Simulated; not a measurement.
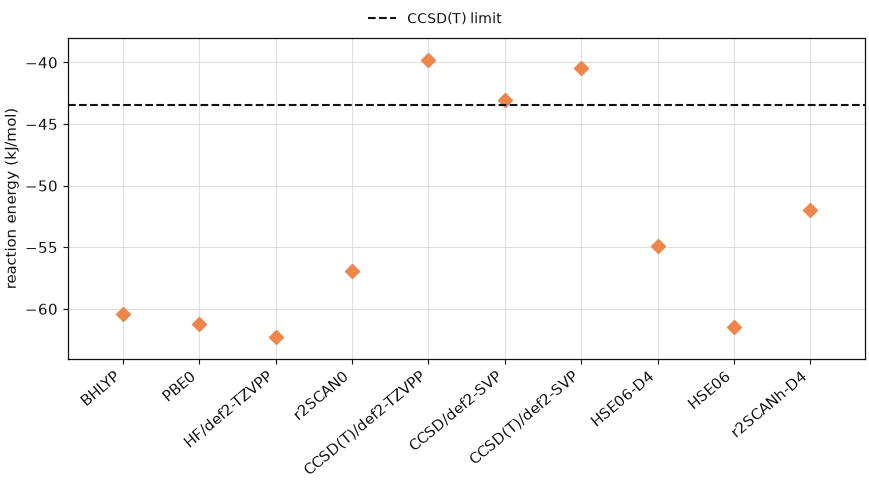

Electronic reaction energy of C₃H₈Cl₃NSn (CC(C)[NH][Sn]([Cl])([Cl])[Cl]) + H₂S (S) → SnHSCl₃ ([SH][Sn]([Cl])([Cl])[Cl]) + C₃H₉N (CC(C)N) (SMILES in brackets) at several levels (functionals in def2-TZVPP unless a basis is named), isolated molecules at PBE0-D4 triple-zeta geometries, minima by their frequencies, no zero-point or thermal terms. The line is frozen-core CCSD(T) at the basis limit (MP2 extrapolated from triple and quadruple zeta, plus CCSD(T) less MP2 in a smaller set). No dispersion term is added to BHLYP, PBE0, r2SCAN0 and HSE06. The distance of CCSD(T)/def2-TZVPP, CCSD/def2-SVP and CCSD(T)/def2-SVP to the limit includes basis error. Core potentials past Kr.

### What do zero-point energy and temperature add?

Zero-point change 11.5 kJ/mol; at 298.15 K and 1 bar the CCSD(T) limit plus thermal terms gives an enthalpy of reaction of −34.4 and a free energy of −41.3 kJ/mol (harmonic PBE0-D4 modes, ideal gas).

### Give the values.

```tsv
level	kJ/mol	less CCSD(T) limit
BHLYP	−60.4	−17.0
PBE0	−61.2	−17.8
HF/def2-TZVPP	−62.3	−18.8
r2SCAN0	−56.9	−13.4
CCSD(T)/def2-TZVPP	−39.8	3.7
CCSD/def2-SVP	−43.0	0.4
CCSD(T)/def2-SVP	−40.5	3.0
HSE06-D4	−54.9	−11.5
HSE06	−61.4	−18.0
r2SCANh-D4	−52.0	−8.5
CCSD(T) limit	−43.5	0.0
```

Known limits of this run: outer-core shells are correlated without core-valence functions, which makes the correlated values less sure; spin-orbit coupling is left out, and with Sn it can shift these values; one conformer of each flexible molecule.
